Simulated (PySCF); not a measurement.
C4H9P

The calculation's input:

```
{"job": {"kind": "nmr", "xc": "PBE0", "basis": "pcSseg-1"}, "charge": 0, "multiplicity": 1}
C      1.574579     0.332932     0.416615
C      0.144854     0.387019    -0.092608
C     -0.945252     0.039680     0.934732
P     -1.964002    -0.851239    -0.364905
C     -0.246274    -0.702259    -1.104932
H      1.732093     1.088957     1.183314
H      2.273596     0.513890    -0.397609
H      1.789311    -0.643936     0.845743
H     -0.050221     1.375782    -0.518772
H     -1.422923     0.869594     1.452775
H     -0.585218    -0.677868     1.674611
H     -2.425350     0.338207    -0.956305
H     -0.184814    -0.444597    -2.160907
H      0.308944    -1.626635    -0.933920
```

Launched as:

```sh
OMP_NUM_THREADS=1 python probes_run.py task.json out
```

Geometry: GFN2-xTB.

Theory: PBE0/pcSseg-1, SCF density, gas phase, non-relativistic (PySCF).

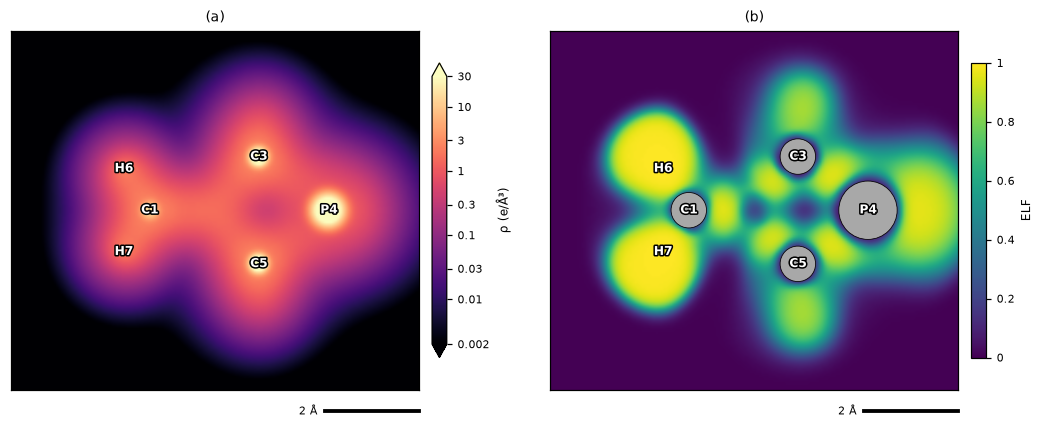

Figure 1. (a) total electron density; (b) ELF on the plane of atoms C3, P4 and C5. Grey discs cover the atomic cores in the ELF map.

Q: What does the map show?

A: The plane passes through C, P and H nuclei.
C–P (1.88 Å): ρ is about 1.1 e/Å³ halfway; the ELF peaks at about 0.95 between the atoms, as expected for localised, covalent bonding.
C–H (1.09 Å): ρ at the midpoint is about 2 e/Å³; the ELF climbs to about 1 towards the hydrogen, as it does in any bond to H (a covalent bond by its length).
The ELF also peaks beside P4, away from the bonds: lone-pair regions.

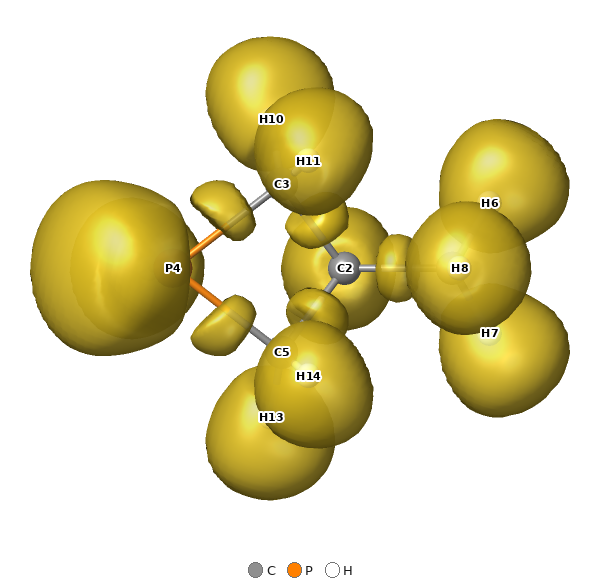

Figure 2. Isosurface of the electron localisation function at 0.8 (yellow), seen across its widest extent. Core shells and regions of very low density are left out.

Q: What do the ELF domains correspond to?

A: At this value the surface marks out three regions between bonded C–C atoms (shared pairs), two regions between bonded C–P atoms (shared pairs), nine regions around hydrogen nuclei and one lobe on P, pointing away from the bonds (lone pairs). Along the contacts the grid gives the following. C–C (1.52 Å): the ELF peaks at about 0.95 between the atoms (localised, covalent bonding).

The PBE0/pcSseg-1 NMR shielding run behind this (14 atoms in its input) took 50 s of wall time on one thread (processor not recorded).
